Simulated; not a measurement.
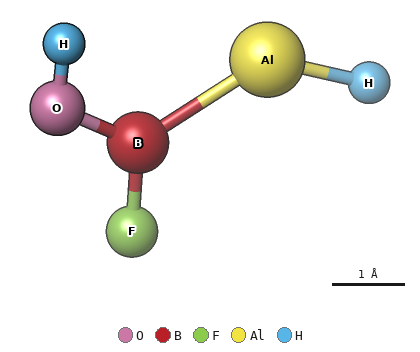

Figure 1. The structure as given in the input (ball-and-stick view, seen at a tilt). Sticks mark near contacts. Bond lengths as drawn: Al–B 2.15 Å, Al–H 1.58 Å, B–F 1.33 Å, B–O 1.35 Å and H–O 0.96 Å.

**Geometry relaxation, with input and output: AlBH₂OF (part 1 of 2)**

System: AlBH₂OF, multiplicity 2.
Method: r2SCAN/def2-SVP, UKS.

Figures and captions count atoms from 1; the log counts them from 0 in places.

Input file
```yaml
crystal:
  periodic: [false, false, false]
  atoms:
    - {symbol: O, position_ang: [0.462300, -0.166500, 1.769000]}
    - {symbol: B, position_ang: [0.511800, -0.675600, 0.519100]}
    - {symbol: F, position_ang: [1.170800, -1.824800, 0.394500]}
    - {symbol: Al, position_ang: [-0.411500, 0.301600, -1.162100]}
    - {symbol: H, position_ang: [-0.019900, 0.662300, 1.825000]}
    - {symbol: H, position_ang: [-0.499600, -0.078200, -2.693300]}
basis:
  gaussian:
    orbitals: def2-SVP
magnetization:
  spin_polarized: true
  initial_magnetization: 1
hamiltonian:
  xc: {name: r2SCAN}
relax: {}
```

Hardware: 1 thread of Arm Neoverse V1, 24 GiB of memory available, shared host.

Launched with:
```bash
dft run in.yaml --threads 1 --pin off --max-ram 3480MiB --events-out events.jsonl --progress --plain --runs-dir runs
```

What the program printed
```
The last accepted step is kept in runs//last_step.txt (removed where the run ends without a failure and the disk answers)
Functional definition: r2SCAN
  name "r2SCAN"
  parameter k0 = 0.174
  parameter k1 = 0.065
  parameter a1 = 4.9479
  exchange = r2scan_x(k0 = k0, k1 = k1, a1 = a1)
  correlation = r2scan_c
754 factors; their error is unknown
mean field evaluation 1: about -12056.3427 eV, gradient 3.6e1 eV
mean field evaluation 2: about -12034.9213 eV, gradient 7.8e1 eV
mean field evaluation 4: about -12060.8067 eV, gradient 7.0e0 eV
mean field evaluation 8: about -12060.9346 eV, gradient 9.2e-2 eV
mean field evaluation 16: about -12060.9346 eV, gradient 2.9e-4 eV
mean field -12060.93463437 eV, -443.2311726179 hartree, gradient 5.0e-5 eV, S^2 0.752502; 3 other end points of the search recorded, 0 dependent functions left out
the calculation of the forces begins
reference -12060.93464761 eV, -443.2311731046 hartree; 19, 18 occupied and 51, 52 virtual orbitals, 754 factors
relax step   1: F+E_penalty+E_count = -12060.93463437 eV  Δ(F+E_penalty+E_count) = +0.000e0 eV  max|allowed force component| = 5.547e-1 eV/Å  Δτ_max = 0.0000 Å  (61 SCF iters, accepted)
these checks for a lower state are left out or cut short: starts, cluster_reference, orbital_swaps, neighbouring_geometries, increment
754 factors; their error is unknown
mean field evaluation 32: about -12060.9718 eV, gradient 1.1e-4 eV
mean field -12060.97178874 eV, -443.2325380159 hartree, gradient 2.1e-5 eV, S^2 0.752738; 0 other end points of the search recorded, 0 dependent functions left out
[... from here on the field's lines of each further geometry are left out, up to the last ...]
relax step   2: F+E_penalty+E_count = -12060.97178874 eV  Δ(F+E_penalty+E_count) = -3.715e-2 eV  max|allowed force component| = 2.236e-1 eV/Å  Δτ_max = 0.1056 Å  (36 SCF iters, accepted)
relax step   3: F+E_penalty+E_count = -12060.97893419 eV  Δ(F+E_penalty+E_count) = -7.145e-3 eV  max|allowed force component| = 8.856e-2 eV/Å  Δτ_max = 0.0361 Å  (37 SCF iters, accepted)
relax step   4: F+E_penalty+E_count = -12060.98207137 eV  Δ(F+E_penalty+E_count) = -3.137e-3 eV  max|allowed force component| = 7.481e-2 eV/Å  Δτ_max = 0.0474 Å  (38 SCF iters, accepted)
relax step   5: F+E_penalty+E_count = -12060.98251689 eV  Δ(F+E_penalty+E_count) = -4.455e-4 eV  max|allowed force component| = 4.354e-2 eV/Å  Δτ_max = 0.0127 Å  (39 SCF iters, accepted)
relax step   6: F+E_penalty+E_count = -12060.98240310 eV  Δ(F+E_penalty+E_count) = +1.138e-4 eV  max|allowed force component| = 5.411e-2 eV/Å  Δτ_max = 0.0193 Å  (38 SCF iters, rejected (line search))
relax step   7: F+E_penalty+E_count = -12060.98285380 eV  Δ(F+E_penalty+E_count) = -3.369e-4 eV  max|allowed force component| = 3.777e-3 eV/Å  Δτ_max = 0.0096 Å  (38 SCF iters, accepted)
relax step   8: F+E_penalty+E_count = -12060.98285661 eV  Δ(F+E_penalty+E_count) = -2.815e-6 eV  max|allowed force component| = 2.190e-3 eV/Å  Δτ_max = 0.0014 Å  (30 SCF iters, accepted)
relax step   9: F+E_penalty+E_count = -12060.98285716 eV  Δ(F+E_penalty+E_count) = -5.440e-7 eV  max|allowed force component| = 1.200e-3 eV/Å  Δτ_max = 0.0003 Å  (25 SCF iters, accepted)
relax step  10: F+E_penalty+E_count = -12060.98285918 eV  Δ(F+E_penalty+E_count) = -2.019e-6 eV  max|allowed force component| = 3.149e-3 eV/Å  Δτ_max = 0.0011 Å  (32 SCF iters, accepted)
relax step  11: F+E_penalty+E_count = -12060.98286911 eV  Δ(F+E_penalty+E_count) = -9.930e-6 eV  max|allowed force component| = 1.814e-2 eV/Å  Δτ_max = 0.0057 Å  (32 SCF iters, accepted)
relax step  12: F+E_penalty+E_count = -12060.98089505 eV  Δ(F+E_penalty+E_count) = +1.974e-3 eV  max|allowed force component| = 2.786e-1 eV/Å  Δτ_max = 0.1043 Å  (36 SCF iters, rejected (line search))
relax step  13: F+E_penalty+E_count = -12060.98290754 eV  Δ(F+E_penalty+E_count) = -3.843e-5 eV  max|allowed force component| = 4.809e-2 eV/Å  Δτ_max = 0.0132 Å  (38 SCF iters, accepted)
relax step  14: F+E_penalty+E_count = -12060.98301205 eV  Δ(F+E_penalty+E_count) = -1.045e-4 eV  max|allowed force component| = 8.294e-2 eV/Å  Δτ_max = 0.0183 Å  (39 SCF iters, accepted)
relax step  15: F+E_penalty+E_count = -12060.98328412 eV  Δ(F+E_penalty+E_count) = -2.721e-4 eV  max|allowed force component| = 1.147e-1 eV/Å  Δτ_max = 0.0236 Å  (36 SCF iters, accepted)
relax step  16: F+E_penalty+E_count = -12060.98397864 eV  Δ(F+E_penalty+E_count) = -6.945e-4 eV  max|allowed force component| = 1.349e-1 eV/Å  Δτ_max = 0.0299 Å  (36 SCF iters, accepted)
relax step  17: F+E_penalty+E_count = -12060.98567762 eV  Δ(F+E_penalty+E_count) = -1.699e-3 eV  max|allowed force component| = 1.421e-1 eV/Å  Δτ_max = 0.0427 Å  (36 SCF iters, accepted)
relax step  18: F+E_penalty+E_count = -12060.98964937 eV  Δ(F+E_penalty+E_count) = -3.972e-3 eV  max|allowed force component| = 1.830e-1 eV/Å  Δτ_max = 0.0650 Å  (35 SCF iters, accepted)
relax step  19: F+E_penalty+E_count = -12060.99210238 eV  Δ(F+E_penalty+E_count) = -2.453e-3 eV  max|allowed force component| = 4.958e-1 eV/Å  Δτ_max = 0.1950 Å  (36 SCF iters, accepted)
relax step  20: F+E_penalty+E_count = -12061.00176663 eV  Δ(F+E_penalty+E_count) = -9.664e-3 eV  max|allowed force component| = 7.147e-1 eV/Å  Δτ_max = 0.1999 Å  (39 SCF iters, accepted)
relax step  21: F+E_penalty+E_count = -12060.97678471 eV  Δ(F+E_penalty+E_count) = +2.498e-2 eV  max|allowed force component| = 7.555e-1 eV/Å  Δτ_max = 0.1322 Å  (40 SCF iters, rejected (line search))
relax step  22: F+E_penalty+E_count = -12061.03457604 eV  Δ(F+E_penalty+E_count) = -3.281e-2 eV  max|allowed force component| = 1.815e-1 eV/Å  Δτ_max = 0.0642 Å  (35 SCF iters, accepted)
relax step  23: F+E_penalty+E_count = -12061.03774808 eV  Δ(F+E_penalty+E_count) = -3.172e-3 eV  max|allowed force component| = 2.644e-1 eV/Å  Δτ_max = 0.0941 Å  (34 SCF iters, accepted)
relax step  24: F+E_penalty+E_count = -12061.04065327 eV  Δ(F+E_penalty+E_count) = -2.905e-3 eV  max|allowed force component| = 1.133e-1 eV/Å  Δτ_max = 0.0446 Å  (34 SCF iters, accepted)
relax step  25: F+E_penalty+E_count = -12061.04214684 eV  Δ(F+E_penalty+E_count) = -1.494e-3 eV  max|allowed force component| = 9.328e-2 eV/Å  Δτ_max = 0.0207 Å  (37 SCF iters, accepted)
relax step  26: F+E_penalty+E_count = -12061.04331835 eV  Δ(F+E_penalty+E_count) = -1.172e-3 eV  max|allowed force component| = 8.868e-2 eV/Å  Δτ_max = 0.0459 Å  (35 SCF iters, accepted)
relax step  27: F+E_penalty+E_count = -12061.04348645 eV  Δ(F+E_penalty+E_count) = -1.681e-4 eV  max|allowed force component| = 7.583e-2 eV/Å  Δτ_max = 0.0156 Å  (36 SCF iters, accepted)
relax step  28: F+E_penalty+E_count = -12061.04351120 eV  Δ(F+E_penalty+E_count) = -2.475e-5 eV  max|allowed force component| = 4.943e-2 eV/Å  Δτ_max = 0.0054 Å  (30 SCF iters, accepted)
relax step  29: F+E_penalty+E_count = -12061.04362356 eV  Δ(F+E_penalty+E_count) = -1.124e-4 eV  max|allowed force component| = 3.348e-2 eV/Å  Δτ_max = 0.0076 Å  (30 SCF iters, accepted)
the calculation of the forces begins
reference -12061.04366235 eV, -443.2351793222 hartree; 19, 18 occupied and 51, 52 virtual orbitals, 754 factors
relax step  30: F+E_penalty+E_count = -12061.04364920 eV  Δ(F+E_penalty+E_count) = -2.564e-5 eV  max|allowed force component| = 6.383e-3 eV/Å  Δτ_max = 0.0017 Å  (28 SCF iters, accepted)
```

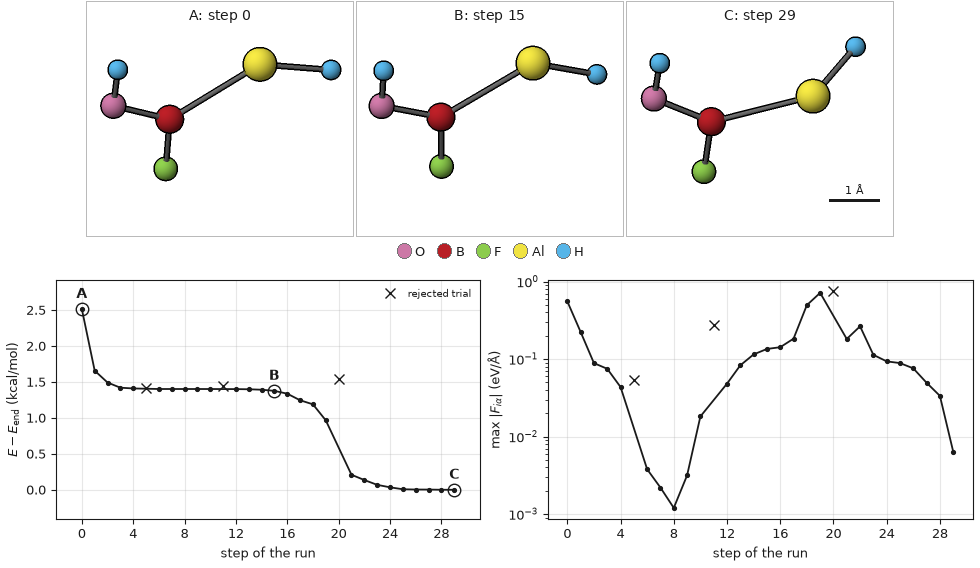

Figure 2. Frames of the relaxation (ball-and-stick view, seen at a tilt) above the curves, on which the letters mark them (the first geometry is step 0 here and step 1 in the log).

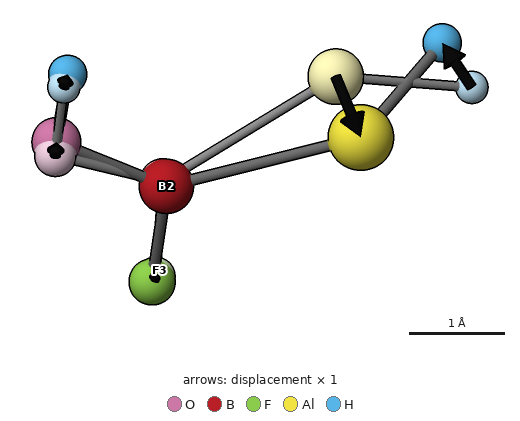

Figure 3. Start (faint) and end (solid) with the displacements as black arrows, at true length (ball-and-stick view, seen at a tilt). The two geometries are laid on each other by the best rigid fit. After 29 geometry steps the energy has fallen by 2.51 kcal/mol. The largest force component goes from 0.55 to 0.0064 eV/Å. The line search rejected the trial steps at points 5, 11, 20 (counted from 0) and went back. Al4 moves most after the best rigid fit: 0.72 Å. Largest moves by element: Al 0.72 Å, H 0.57 Å, O 0.18 Å, F 0.08 Å, B 0.08 Å. Among the contacts that change: Al4–H6 1.580 → 1.606 Å, B2–F3 1.331 → 1.342 Å, B2–Al4 2.153 → 2.161 Å, O1–B2 1.351 → 1.356 Å. Among the angles that change: B2–Al4–H6 132.2° → 122.3°, O1–B2–Al4 122.4° → 130.4°, F3–B2–Al4 122.1° → 114.9°. (Atoms are counted from 1 in the order of the input.)

```
754 factors; their error is unknown
mean field -12061.04364920 eV, -443.2351788391 hartree, gradient 1.8e-5 eV, S^2 0.755610; 1 other end points of the search recorded, 0 dependent functions left out
the calculation of the forces begins
reference -12061.04366235 eV, -443.2351793222 hartree; 19, 18 occupied and 51, 52 virtual orbitals, 754 factors
Total energy: -12061.04366235 eV, -443.2351793222 hartree
Atom 0 at     0.288289    -0.243914     1.747561 Å, force    -0.001295     0.002023    -0.005362 eV/Å
Atom 1 at     0.604311    -0.616360     0.482745 Å, force     0.004550    -0.005417     0.005814 eV/Å
Atom 2 at     1.368690    -1.716872     0.400778 Å, force    -0.004836     0.006383    -0.000413 eV/Å
Atom 3 at     0.199940     0.352169    -1.406183 Å, force     0.000912     0.000144    -0.000682 eV/Å
Atom 4 at    -0.248823     0.554571     1.797140 Å, force     0.001521    -0.002839     0.001127 eV/Å
Atom 5 at    -0.998509    -0.110793    -2.369841 Å, force    -0.000853    -0.000294    -0.000483 eV/Å
Dipole moment:    -0.229111     0.420324     0.034102 e Å
```

Trajectory as extended XYZ (Å, eV, eV/Å), 30 frames, from step=1 to step=30
```
6
Properties=species:S:1:pos:R:3:forces:R:3 step=1 energy=-12060.93463
O     0.4623   -0.1665    1.7690    0.1616  -0.2268   0.1303
B     0.5118   -0.6756    0.5191    0.0182  -0.0554  -0.0591
F     1.1708   -1.8248    0.3945    0.1590  -0.2432   0.0639
Al   -0.4115    0.3016   -1.1621   -0.3034   0.5547   0.1208
H    -0.0199    0.6623    1.8250   -0.1402   0.2287  -0.0222
H    -0.4996   -0.0782   -2.6933    0.1048  -0.2580  -0.2336
6
Properties=species:S:1:pos:R:3:forces:R:3 step=2 energy=-12060.97179
O     0.4657   -0.1758    1.7558    0.0890  -0.0786   0.2236
B     0.5074   -0.6769    0.5008   -0.0668   0.1232  -0.0049
F     1.1686   -1.8285    0.3707   -0.0082  -0.0083  -0.0520
Al   -0.4602    0.3922   -1.1382    0.0039  -0.0699  -0.1790
H    -0.0181    0.6564    1.8167   -0.0125   0.0126  -0.0249
H    -0.4495   -0.1487   -2.6536   -0.0054   0.0211   0.0373
6
Properties=species:S:1:pos:R:3:forces:R:3 step=3 energy=-12060.97893
O     0.4707   -0.1831    1.7731    0.0416  -0.0331   0.0710
B     0.5021   -0.6594    0.5061   -0.0707   0.0886  -0.0047
F     1.1551   -1.8135    0.3522    0.0067  -0.0120  -0.0307
Al   -0.4622    0.3895   -1.1605    0.0062  -0.0225  -0.0555
H    -0.0079    0.6515    1.8510    0.0025  -0.0140  -0.0250
H    -0.4438   -0.1663   -2.6697    0.0137  -0.0069   0.0450
6
Properties=species:S:1:pos:R:3:forces:R:3 step=4 energy=-12060.98207
O     0.4848   -0.1877    1.7844   -0.0331  -0.0077  -0.0559
B     0.4801   -0.6420    0.5067    0.0187   0.0748   0.0411
F     1.1359   -1.7907    0.3154   -0.0184   0.0005  -0.0019
Al   -0.4741    0.3975   -1.1757    0.0019  -0.0172   0.0123
H     0.0037    0.6437    1.8873    0.0250  -0.0453  -0.0221
H    -0.4164   -0.2020   -2.6659    0.0060  -0.0052   0.0266
6
Properties=species:S:1:pos:R:3:forces:R:3 step=5 energy=-12060.98252
O     0.4833   -0.1906    1.7843   -0.0192   0.0073   0.0077
B     0.4776   -0.6385    0.5065    0.0227   0.0435  -0.0311
F     1.1327   -1.7863    0.3070   -0.0165  -0.0059   0.0061
Al   -0.4756    0.4014   -1.1743    0.0030  -0.0155   0.0130
H     0.0063    0.6427    1.8866    0.0098  -0.0264  -0.0023
H    -0.4105   -0.2100   -2.6580    0.0001  -0.0031   0.0066
6
Properties=species:S:1:pos:R:3:forces:R:3 step=6 energy=-12060.98240 accepted=F
O     0.4753   -0.1988    1.7890    0.0063   0.0265  -0.0541
B     0.4885   -0.6231    0.5020   -0.0435  -0.0309   0.0382
F     1.1245   -1.7814    0.2972    0.0080   0.0266   0.0039
Al   -0.4707    0.4084   -1.1789    0.0168   0.0005   0.0068
H     0.0079    0.6394    1.8964    0.0115  -0.0259  -0.0007
H    -0.4115   -0.2258   -2.6535    0.0008   0.0033   0.0058
6
Properties=species:S:1:pos:R:3:forces:R:3 step=7 energy=-12060.98285
O     0.4807   -0.1938    1.7850   -0.0029   0.0038   0.0021
B     0.4816   -0.6306    0.5034    0.0000   0.0019   0.0003
F     1.1279   -1.7832    0.3017    0.0000  -0.0007  -0.0024
Al   -0.4725    0.4051   -1.1758    0.0014  -0.0002   0.0015
H     0.0063    0.6400    1.8918    0.0019  -0.0036  -0.0005
H    -0.4101   -0.2187   -2.6539   -0.0005  -0.0012  -0.0010
```

The run behind this (6 atoms in its input) took 3.2 min on one thread of Arm Neoverse V1. The machine was shared with other jobs. The program was a development build.
